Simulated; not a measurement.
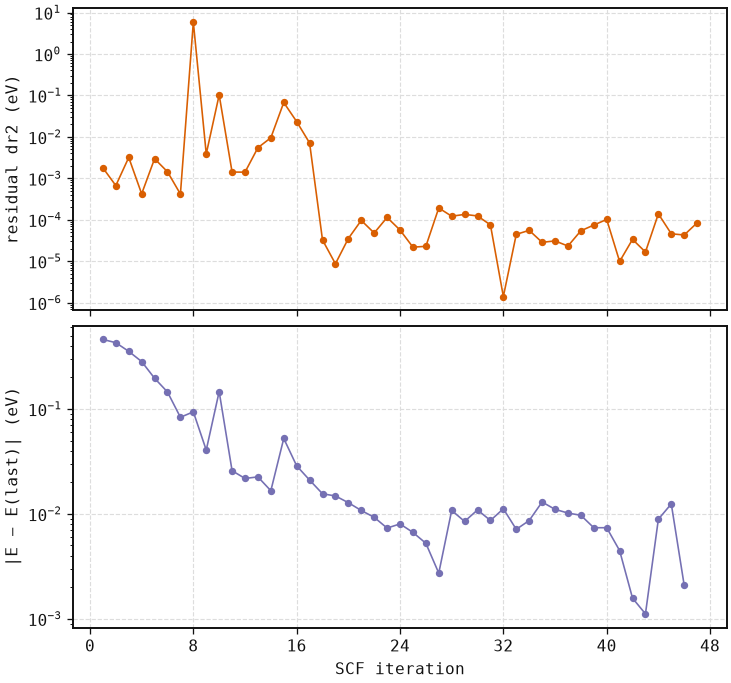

The plot shows the SCF iterations of a calculation: density residual dr2, distance of the Harris–Foulkes energy from its last value. The run starts from the density of an earlier run.

- system: NaYbS2 (R-3m, 4 atoms in the cell)
- method: unnamed code, DFT PBEsol+U, spin-orbit coupling, plane waves, PAW; cutoff 420 eV, 8×8×8 k-mesh, Gaussian smearing of 0.05 eV, U = 7 eV on Yb f

Did the calculation converge?

It did not finish: the time limit cut it off after 47 iterations. The residual wanders between about 10⁻⁵ and 1.4 × 10⁻⁴ over the last 15 steps, with no lasting fall.

What is the residual at the start and at the end?

It starts near 2 × 10⁻³ and ends near 8 × 10⁻⁵ eV.

The PBEsol+U single point with spin-orbit coupling behind this was stopped at its time limit after 3.9 min of wall time on 4 threads of Intel Xeon at 2.7 GHz. Shared host; development build.
